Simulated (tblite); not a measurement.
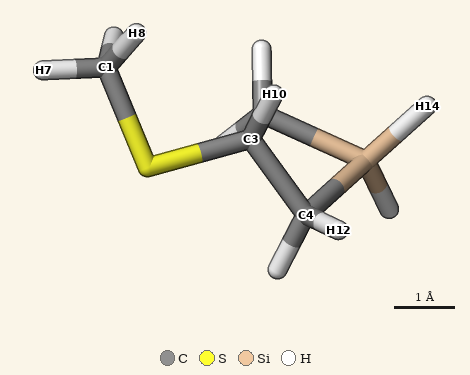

*The starting structure (stick view, seen at a tilt; atoms are numbered from 1 in the order of the input).*

Bond lengths as drawn: C–C 1.57 Å, C–H 1.08 to 1.11 Å, C–S 1.81 to 1.82 Å, C–Si 1.89 to 1.90 Å and H–Si 1.49 Å.

Geometry relaxation, with input and output: C4H10SSi (part 1 of 4)

C4H10SSi, SMILES CSC1C[SiH2]C1, computed with GFN2-xTB geometry optimisation, gas phase (tblite 0.8.0).

It belongs to a series of runs on one base structure; here: H on C replaced by SCH3.

### Input file
```
{"job": {"kind": "relax", "xc": "GFN2-xTB", "basis": "xTB"}, "charge": 0, "multiplicity": 1}
C      2.682400     0.349300    -0.146800
S      1.574400    -1.080700    -0.115300
C      0.020300    -0.183000    -0.435700
C     -1.188100    -1.179400    -0.537100
Si    -2.267500     0.160100     0.261700
C     -0.510500     0.548100     0.846800
H      3.705800     0.028700     0.007800
H      2.617100     0.857600    -1.111400
H      2.413800     1.056400     0.645200
H      0.088200     0.473900    -1.315400
H     -1.128200    -2.078700     0.104000
H     -1.476800    -1.482700    -1.540300
H     -3.206800    -0.298500     1.320400
H     -2.780400     1.151400    -0.726300
H     -0.285300     0.072900     1.807100
H     -0.265700     1.613500     0.924000
```

The first line tells a small driver script what to run in tblite; the rest is the geometry in Å.

Launch command:
```bash
OMP_NUM_THREADS=1 python <driver script> task.json out
```

### What the program printed
```
step      E/eV     max force
  0    -505.88589    1.981
  1    -505.98498    0.940
  2    -506.07665    0.883
  3    -506.11259    0.469
  4    -506.12902    0.322
  5    -506.13496    0.211
  6    -506.14530    0.259
  7    -506.15134    0.184
  8    -506.15568    0.195
  9    -506.15853    0.169
 10    -506.16086    0.158
 11    -506.16256    0.129
 12    -506.16378    0.093
 13    -506.16482    0.089
 14    -506.16598    0.100
 15    -506.16708    0.110
 16    -506.16792    0.070
 17    -506.16859    0.072
 18    -506.16934    0.074
 19    -506.17037    0.080
 20    -506.17165    0.092
 21    -506.17293    0.080
 22    -506.17403    0.079
 23    -506.17519    0.089
 24    -506.17680    0.115
 25    -506.17897    0.141
 26    -506.18118    0.123
 27    -506.18274    0.094
 28    -506.18369    0.091
 29    -506.18453    0.100
 30    -506.18555    0.117
 31    -506.18653    0.101
 32    -506.18725    0.083
 33    -506.18775    0.079
 34    -506.18820    0.074
 35    -506.18859    0.056
 36    -506.18890    0.052
 37    -506.18917    0.054
 38    -506.18953    0.068
 39    -506.19013    0.095
 40    -506.19097    0.110
 41    -506.19183    0.105
 42    -506.19252    0.095
 43    -506.19319    0.097
 44    -506.19397    0.104
 45    -506.19481    0.098
 46    -506.19539    0.065
 47    -506.19561    0.029
 48    -506.19568    0.018
 49    -506.19573    0.017
 50    -506.19577    0.018
 51    -506.19580    0.015
 52    -506.19584    0.015
 53    -506.19586    0.016
 54    -506.19590    0.016
 55    -506.19594    0.019
 56    -506.19598    0.019
 57    -506.19604    0.020
 58    -506.19611    0.022
 59    -506.19619    0.027
 60    -506.19631    0.034
 61    -506.19646    0.036
 62    -506.19664    0.032
 63    -506.19682    0.030
 64    -506.19700    0.033
 65    -506.19717    0.035
 66    -506.19731    0.030
 67    -506.19741    0.026
 68    -506.19751    0.026
 69    -506.19762    0.032
 70    -506.19775    0.034
 71    -506.19786    0.026
 72    -506.19792    0.016
 73    -506.19796    0.012
 74    -506.19799    0.015
 75    -506.19802    0.013
 76    -506.19804    0.007
```

### Trajectory as extended XYZ (Å, eV, eV/Å), 50 of the 77 frames kept, from step=0 to step=76
```
16
Properties=species:S:1:pos:R:3:forces:R:3 step=0 energy=-505.88589
C     2.6824    0.3493   -0.1468    0.1150   0.5510   0.0510
S     1.5744   -1.0807   -0.1153    0.1280   0.2190  -0.3250
C     0.0203   -0.1830   -0.4357   -0.7910  -1.0660   1.4710
C    -1.1881   -1.1794   -0.5371   -0.1670   0.2920  -0.3890
Si   -2.2675    0.1601    0.2617   -0.8920  -0.0330   0.4170
C    -0.5105    0.5481    0.8468   -0.0330   0.9260  -0.5640
H     3.7058    0.0287    0.0078   -0.0060  -0.2060   0.0260
H     2.6171    0.8576   -1.1114   -0.0620  -0.1480   0.0630
H     2.4138    1.0564    0.6452   -0.0310  -0.2150  -0.1120
H     0.0882    0.4739   -1.3154    0.1270  -0.3180   0.4270
H    -1.1282   -2.0787    0.1040    0.4330   0.5740  -0.4280
H    -1.4768   -1.4827   -1.5403    0.3630  -0.1780  -0.0670
H    -3.2068   -0.2985    1.3204    0.1570   0.2580  -0.4240
H    -2.7804    1.1514   -0.7263    0.0580  -0.3320   0.3940
H    -0.2853    0.0729    1.8071    0.2920  -0.0750  -0.5290
H    -0.2657    1.6135    0.9240    0.3080  -0.2490  -0.0090
16
Properties=species:S:1:pos:R:3:forces:R:3 step=2 energy=-506.07665
C     2.6887    0.3682   -0.1461    0.0300  -0.1130  -0.0640
S     1.5816   -1.0721   -0.1288    0.0750  -0.0070  -0.0480
C    -0.0096   -0.2160   -0.3869    0.0920   0.3050  -0.2590
C    -1.2007   -1.1666   -0.5472   -0.3840   0.0860   0.0480
Si   -2.2993    0.1590    0.2771    0.1960   0.0290  -0.1000
C    -0.5195    0.5737    0.8300   -0.3720  -0.1700   0.1830
H     3.7042    0.0195    0.0089   -0.0380  -0.0960   0.0140
H     2.6143    0.8530   -1.1111   -0.0090   0.0950  -0.1420
H     2.4111    1.0502    0.6439   -0.0760   0.1130   0.1620
H     0.0931    0.4502   -1.2844    0.0170  -0.5450   0.6940
H    -1.1086   -2.0528    0.0842    0.1870   0.1220  -0.1170
H    -1.4589   -1.4910   -1.5473    0.2960  -0.0510  -0.1920
H    -3.2040   -0.2880    1.3048   -0.3470  -0.0090   0.1750
H    -2.7793    1.1365   -0.7081   -0.1170  -0.0870   0.1590
H    -0.2734    0.0730    1.7775    0.0800   0.0820  -0.3810
H    -0.2473    1.6121    0.9221    0.3700   0.2450  -0.1320
16
Properties=species:S:1:pos:R:3:forces:R:3 step=3 energy=-506.11259
C     2.6911    0.3722   -0.1471   -0.0530  -0.1380  -0.0470
S     1.5851   -1.0696   -0.1338   -0.0080  -0.0710   0.0360
C    -0.0173   -0.2211   -0.3759    0.1680   0.2970  -0.2950
C    -1.2117   -1.1610   -0.5499   -0.1860   0.0050   0.0320
Si   -2.3056    0.1593    0.2800    0.2340   0.0030  -0.0830
C    -0.5290    0.5793    0.8279   -0.1900  -0.1060   0.1810
H     3.7031    0.0148    0.0096   -0.0290  -0.0580   0.0080
H     2.6133    0.8533   -1.1136    0.0220   0.1230  -0.1190
H     2.4089    1.0503    0.6464   -0.0390   0.0980   0.1130
H     0.0950    0.4330   -1.2623    0.0300  -0.2770   0.3460
H    -1.0990   -2.0426    0.0760    0.0800  -0.0440   0.0020
H    -1.4478   -1.4945   -1.5529    0.2360   0.0050  -0.1740
H    -3.2098   -0.2849    1.3034   -0.3950  -0.0470   0.2490
H    -2.7811    1.1303   -0.6995   -0.1790   0.0350   0.0380
H    -0.2681    0.0743    1.7615    0.0380   0.0350  -0.1280
H    -0.2347    1.6157    0.9190    0.2700   0.1400  -0.1580
16
Properties=species:S:1:pos:R:3:forces:R:3 step=5 energy=-506.13496
C     2.6898    0.3720   -0.1489   -0.0700  -0.0100  -0.0140
S     1.5859   -1.0707   -0.1354   -0.0620  -0.0570   0.0740
C    -0.0192   -0.2201   -0.3716    0.0060  -0.0400   0.0620
C    -1.2212   -1.1579   -0.5526    0.1210  -0.0520  -0.0250
Si   -2.3066    0.1587    0.2823   -0.0910  -0.0320   0.0930
C    -0.5376    0.5841    0.8299    0.1050   0.0460  -0.0060
H     3.7010    0.0096    0.0101   -0.0610  -0.0190  -0.0080
H     2.6138    0.8577   -1.1182    0.0330   0.0560   0.0140
H     2.4067    1.0524    0.6502    0.0130  -0.0150  -0.0310
H     0.0986    0.4172   -1.2424    0.0780   0.1160  -0.1580
H    -1.0901   -2.0380    0.0708   -0.0050  -0.0830   0.0200
H    -1.4312   -1.4960   -1.5626    0.1610   0.0520  -0.0750
H    -3.2274   -0.2836    1.3099   -0.1990   0.0220   0.0640
H    -2.7901    1.1284   -0.6929   -0.1760   0.0560   0.0150
H    -0.2628    0.0753    1.7494    0.0260  -0.0110   0.1040
H    -0.2173    1.6201    0.9106    0.1210  -0.0280  -0.1290
16
Properties=species:S:1:pos:R:3:forces:R:3 step=6 energy=-506.14530
C     2.6857    0.3702   -0.1507   -0.0280   0.0580   0.0060
S     1.5833   -1.0744   -0.1324   -0.0340   0.0090   0.0630
C    -0.0184   -0.2192   -0.3693   -0.0570  -0.1250   0.1000
C    -1.2205   -1.1593   -0.5545    0.1480  -0.0090  -0.0170
Si   -2.3091    0.1570    0.2869   -0.1930  -0.0280   0.1020
C    -0.5375    0.5867    0.8319    0.1460   0.0600  -0.0960
H     3.6972    0.0064    0.0101   -0.0810  -0.0060  -0.0170
H     2.6157    0.8628   -1.1203    0.0100  -0.0190   0.0890
H     2.4062    1.0533    0.6512    0.0200  -0.0760  -0.0940
H     0.1037    0.4146   -1.2397    0.0700   0.1550  -0.1950
H    -1.0864   -2.0404    0.0699   -0.0250  -0.0480  -0.0270
H    -1.4162   -1.4942   -1.5709    0.1190   0.0640   0.0250
H    -3.2459   -0.2825    1.3171   -0.0350   0.0740  -0.0820
H    -2.8028    1.1306   -0.6897   -0.1210  -0.0270   0.0950
H    -0.2594    0.0754    1.7486    0.0230   0.0180   0.1290
H    -0.2033    1.6219    0.9005    0.0380  -0.1000  -0.0790
16
Properties=species:S:1:pos:R:3:forces:R:3 step=8 energy=-506.15568
C     2.6799    0.3692   -0.1527    0.0140   0.0090   0.0160
S     1.5793   -1.0778   -0.1255    0.0230   0.0590   0.0300
C    -0.0180   -0.2203   -0.3670    0.0010  -0.0230  -0.0300
C    -1.2148   -1.1607   -0.5560    0.0140   0.0440   0.0260
Si   -2.3177    0.1537    0.2953   -0.0130  -0.0210   0.0070
C    -0.5328    0.5891    0.8312    0.0180  -0.0400  -0.0630
H     3.6888    0.0022    0.0091   -0.0260  -0.0150  -0.0130
H     2.6181    0.8680   -1.1190   -0.0340  -0.0560   0.0550
H     2.4060    1.0516    0.6488   -0.0130  -0.0360  -0.0380
H     0.1127    0.4165   -1.2427    0.0190   0.0290  -0.0280
H    -1.0835   -2.0457    0.0670   -0.0240   0.0030  -0.0720
H    -1.3923   -1.4886   -1.5792    0.0440   0.0520   0.0840
H    -3.2700   -0.2777    1.3221    0.0670   0.0790  -0.1370
H    -2.8240    1.1312   -0.6801   -0.0660  -0.0990   0.1550
H    -0.2546    0.0781    1.7527    0.0030   0.0930   0.0280
H    -0.1846    1.6202    0.8846   -0.0260  -0.0800  -0.0180
16
Properties=species:S:1:pos:R:3:forces:R:3 step=9 energy=-506.15853
C     2.6786    0.3690   -0.1528    0.0140  -0.0290   0.0160
S     1.5787   -1.0774   -0.1226    0.0280   0.0330   0.0170
C    -0.0177   -0.2210   -0.3674    0.0420   0.0330  -0.0600
C    -1.2127   -1.1600   -0.5556   -0.0320   0.0380   0.0270
Si   -2.3203    0.1523    0.2978    0.0960  -0.0170  -0.0310
C    -0.5308    0.5886    0.8296   -0.0370  -0.0570  -0.0130
H     3.6858    0.0007    0.0085    0.0170  -0.0230  -0.0050
H     2.6179    0.8681   -1.1172   -0.0440  -0.0400   0.0010
H     2.4056    1.0502    0.6471   -0.0270   0.0080   0.0160
H     0.1157    0.4180   -1.2445   -0.0010  -0.0230   0.0340
H    -1.0835   -2.0473    0.0645   -0.0140   0.0080  -0.0620
H    -1.3845   -1.4857   -1.5794    0.0090   0.0370   0.0490
H    -3.2751   -0.2744    1.3201    0.0470   0.0530  -0.0960
H    -2.8317    1.1290   -0.6737   -0.0650  -0.0830   0.1320
H    -0.2533    0.0811    1.7548   -0.0010   0.0970  -0.0160
H    -0.1801    1.6177    0.8796   -0.0320  -0.0340  -0.0100
16
Properties=species:S:1:pos:R:3:forces:R:3 step=11 energy=-506.16256
C     2.6777    0.3678   -0.1519    0.0110  -0.0270   0.0160
S     1.5792   -1.0757   -0.1182    0.0110  -0.0470   0.0040
C    -0.0155   -0.2212   -0.3693    0.0510   0.0380  -0.0120
C    -1.2108   -1.1575   -0.5546   -0.0070  -0.0110  -0.0210
Si   -2.3186    0.1494    0.2996    0.1250  -0.0070  -0.0320
C    -0.5296    0.5864    0.8264   -0.0240   0.0050   0.0360
H     3.6833   -0.0026    0.0075    0.0530  -0.0170   0.0070
H     2.6151    0.8658   -1.1151   -0.0390  -0.0200  -0.0470
H     2.4038    1.0490    0.6460   -0.0170   0.0400   0.0570
H     0.1194    0.4193   -1.2459   -0.0110  -0.0440   0.0480
H    -1.0841   -2.0490    0.0580    0.0060  -0.0070  -0.0130
H    -1.3749   -1.4800   -1.5776   -0.0520   0.0080  -0.0500
H    -3.2789   -0.2674    1.3124   -0.0040  -0.0030   0.0010
H    -2.8456    1.1220   -0.6585   -0.0750  -0.0060   0.0400
H    -0.2515    0.0900    1.7569    0.0060   0.0410  -0.0240
H    -0.1767    1.6127    0.8728   -0.0360   0.0570  -0.0090
16
Properties=species:S:1:pos:R:3:forces:R:3 step=12 energy=-506.16378
C     2.6778    0.3671   -0.1511    0.0120  -0.0040   0.0150
S     1.5798   -1.0761   -0.1168    0.0070  -0.0560   0.0040
C    -0.0138   -0.2209   -0.3696    0.0270  -0.0010   0.0270
C    -1.2103   -1.1568   -0.5549    0.0300  -0.0270  -0.0430
Si   -2.3154    0.1483    0.2995    0.0470  -0.0020  -0.0080
C    -0.5296    0.5861    0.8259    0.0190   0.0410   0.0220
H     3.6839   -0.0040    0.0073    0.0360  -0.0010   0.0070
H     2.6131    0.8643   -1.1153   -0.0290  -0.0260  -0.0250
H     2.4028    1.0493    0.6468    0.0010   0.0180   0.0340
H     0.1203    0.4188   -1.2453   -0.0010  -0.0230   0.0210
H    -1.0842   -2.0495    0.0554    0.0110  -0.0140  -0.0010
H    -1.3733   -1.4779   -1.5779   -0.0610   0.0030  -0.0700
H    -3.2795   -0.2651    1.3093   -0.0030  -0.0170   0.0180
H    -2.8517    1.1193   -0.6523   -0.0720   0.0190   0.0080
H    -0.2507    0.0940    1.7570    0.0150   0.0110   0.0020
H    -0.1769    1.6122    0.8706   -0.0370   0.0770  -0.0100
16
Properties=species:S:1:pos:R:3:forces:R:3 step=14 energy=-506.16598
C     2.6787    0.3657   -0.1489    0.0030   0.0120   0.0080
S     1.5814   -1.0797   -0.1139    0.0160  -0.0140   0.0130
C    -0.0096   -0.2211   -0.3685   -0.0150  -0.0580   0.0480
C    -1.2073   -1.1572   -0.5581    0.0400  -0.0160  -0.0370
Si   -2.3087    0.1463    0.2992   -0.0980   0.0060   0.0180
C    -0.5279    0.5883    0.8258    0.0590   0.0550  -0.0230
H     3.6864   -0.0062    0.0075   -0.0130   0.0340   0.0030
H     2.6081    0.8597   -1.1165   -0.0060  -0.0420   0.0390
H     2.4015    1.0504    0.6496    0.0330  -0.0380  -0.0280
H     0.1223    0.4168   -1.2434    0.0290   0.0130  -0.0230
H    -1.0835   -2.0514    0.0506    0.0150  -0.0170  -0.0120
H    -1.3739   -1.4740   -1.5827   -0.0400   0.0090  -0.0410
H    -3.2807   -0.2620    1.3050    0.0240  -0.0310   0.0230
H    -2.8668    1.1158   -0.6411   -0.0410   0.0280  -0.0170
H    -0.2482    0.1014    1.7579    0.0280  -0.0070   0.0380
H    -0.1793    1.6163    0.8660   -0.0340   0.0660  -0.0090
16
Properties=species:S:1:pos:R:3:forces:R:3 step=16 energy=-506.16792
C     2.6795    0.3638   -0.1463   -0.0080  -0.0220  -0.0010
S     1.5840   -1.0844   -0.1099    0.0130   0.0190   0.0260
C    -0.0055   -0.2232   -0.3662   -0.0160  -0.0160  -0.0080
C    -1.2030   -1.1585   -0.5628   -0.0290   0.0220   0.0130
Si   -2.3067    0.1448    0.2993   -0.0700   0.0070   0.0030
C    -0.5238    0.5926    0.8253   -0.0070   0.0010  -0.0260
H     3.6883   -0.0061    0.0079   -0.0140   0.0380   0.0020
H     2.6028    0.8529   -1.1157    0.0080  -0.0240   0.0390
H     2.4023    1.0495    0.6512    0.0310  -0.0410  -0.0290
H     0.1262    0.4148   -1.2420    0.0480   0.0020  -0.0120
H    -1.0819   -2.0545    0.0449    0.0090  -0.0050  -0.0430
H    -1.3768   -1.4694   -1.5901    0.0060   0.0230   0.0240
H    -3.2810   -0.2617    1.3035    0.0330  -0.0460   0.0370
H    -2.8845    1.1145   -0.6315   -0.0030   0.0100  -0.0140
H    -0.2440    0.1089    1.7604    0.0210   0.0280   0.0040
H    -0.1836    1.6249    0.8606   -0.0220   0.0030  -0.0150
16
Properties=species:S:1:pos:R:3:forces:R:3 step=17 energy=-506.16859
C     2.6796    0.3626   -0.1455   -0.0070  -0.0340  -0.0020
S     1.5852   -1.0855   -0.1079   -0.0040   0.0090   0.0290
C    -0.0045   -0.2243   -0.3657   -0.0070   0.0190  -0.0280
C    -1.2023   -1.1584   -0.5641   -0.0480   0.0310   0.0260
Si   -2.3078    0.1446    0.2994   -0.0150   0.0050  -0.0030
C    -0.5226    0.5941    0.8246   -0.0430  -0.0190  -0.0130
H     3.6886   -0.0050    0.0081    0.0070   0.0230   0.0030
H     2.6014    0.8500   -1.1145    0.0080  -0.0060   0.0100
H     2.4034    1.0481    0.6510    0.0160  -0.0180  -0.0030
H     0.1287    0.4141   -1.2418    0.0470  -0.0120   0.0010
H    -1.0812   -2.0557    0.0421    0.0030   0.0000  -0.0470
H    -1.3779   -1.4674   -1.5920    0.0160   0.0260   0.0350
H    -3.2803   -0.2630    1.3043    0.0270  -0.0500   0.0440
H    -2.8903    1.1146   -0.6290    0.0060   0.0030  -0.0100
H    -0.2421    0.1119    1.7614    0.0120   0.0450  -0.0220
H    -0.1856    1.6282    0.8585   -0.0170  -0.0220  -0.0200
16
Properties=species:S:1:pos:R:3:forces:R:3 step=19 energy=-506.17037
C     2.6795    0.3577   -0.1435    0.0100  -0.0200   0.0010
S     1.5872   -1.0884   -0.1009   -0.0570  -0.0300   0.0340
C    -0.0029   -0.2258   -0.3655    0.0060   0.0660  -0.0280
C    -1.2032   -1.1562   -0.5660   -0.0280   0.0250   0.0170
Si   -2.3118    0.1443    0.2998    0.0710   0.0000   0.0050
C    -0.5224    0.5972    0.8217   -0.0760  -0.0220   0.0100
H     3.6903   -0.0010    0.0088    0.0500  -0.0300   0.0020
H     2.5981    0.8427   -1.1112    0.0020   0.0260  -0.0540
H     2.4071    1.0438    0.6507   -0.0220   0.0340   0.0540
H     0.1384    0.4118   -1.2417    0.0290  -0.0270   0.0110
H    -1.0791   -2.0586    0.0318   -0.0160   0.0080  -0.0240
H    -1.3795   -1.4604   -1.5948    0.0130   0.0290   0.0130
H    -3.2764   -0.2698    1.3092    0.0190  -0.0500   0.0480
H    -2.9043    1.1148   -0.6235    0.0220  -0.0150   0.0020
H    -0.2366    0.1226    1.7621   -0.0150   0.0510  -0.0560
H    -0.1921    1.6343    0.8515   -0.0070  -0.0450  -0.0360
16
Properties=species:S:1:pos:R:3:forces:R:3 step=20 energy=-506.17165
C     2.6798    0.3535   -0.1419    0.0210   0.0070   0.0050
S     1.5874   -1.0912   -0.0943   -0.0760  -0.0360   0.0370
C    -0.0017   -0.2260   -0.3654    0.0050   0.0620  -0.0080
C    -1.2044   -1.1537   -0.5673    0.0080   0.0110  -0.0040
Si   -2.3139    0.1440    0.3006    0.0740  -0.0060   0.0210
C    -0.5240    0.5996    0.8191   -0.0590  -0.0020   0.0110
H     3.6928    0.0015    0.0094    0.0500  -0.0590  -0.0020
H     2.5955    0.8372   -1.1097    0.0000   0.0300  -0.0640
H     2.4096    1.0409    0.6516   -0.0360   0.0460   0.0620
H     0.1470    0.4094   -1.2416    0.0130  -0.0210   0.0020
H    -1.0779   -2.0606    0.0227   -0.0270   0.0120   0.0020
H    -1.3804   -1.4540   -1.5966    0.0030   0.0300  -0.0170
H    -3.2724   -0.2764    1.3141    0.0230  -0.0440   0.0390
H    -2.9151    1.1143   -0.6186    0.0330  -0.0270   0.0110
H    -0.2324    0.1326    1.7614   -0.0310   0.0330  -0.0500
H    -0.1975    1.6379    0.8450   -0.0010  -0.0340  -0.0450
16
Properties=species:S:1:pos:R:3:forces:R:3 step=22 energy=-506.17403
C     2.6815    0.3466   -0.1382    0.0130   0.0400   0.0120
S     1.5841   -1.0976   -0.0794   -0.0370   0.0240   0.0360
C     0.0003   -0.2243   -0.3649   -0.0080  -0.0010   0.0220
C    -1.2055   -1.1484   -0.5705    0.0470  -0.0130  -0.0420
Si   -2.3155    0.1427    0.3038   -0.0010  -0.0300   0.0360
C    -0.5289    0.6048    0.8141    0.0230   0.0410  -0.0130
H     3.6993    0.0024    0.0103   -0.0170  -0.0760  -0.0120
H     2.5905    0.8276   -1.1091    0.0060   0.0000  -0.0010
H     2.4125    1.0370    0.6558   -0.0220   0.0130   0.0090
H     0.1641    0.4042   -1.2417   -0.0140   0.0100  -0.0210
H    -1.0771   -2.0636    0.0054   -0.0350   0.0180   0.0370
H    -1.3817   -1.4397   -1.6015   -0.0090   0.0300  -0.0600
H    -3.2631   -0.2909    1.3246    0.0390  -0.0300   0.0170
H    -2.9342    1.1112   -0.6076    0.0490  -0.0420   0.0240
H    -0.2261    0.1532    1.7580   -0.0430  -0.0160   0.0040
H    -0.2078    1.6435    0.8296    0.0080   0.0320  -0.0490
```

Timing: the GFN2-xTB geometry optimisation behind this (16 atoms in its input) took 0.42 s of wall time on one thread of Arm Neoverse V2, with a peak memory of 0.18 GiB. The host was shared with other jobs, which can slow a run.
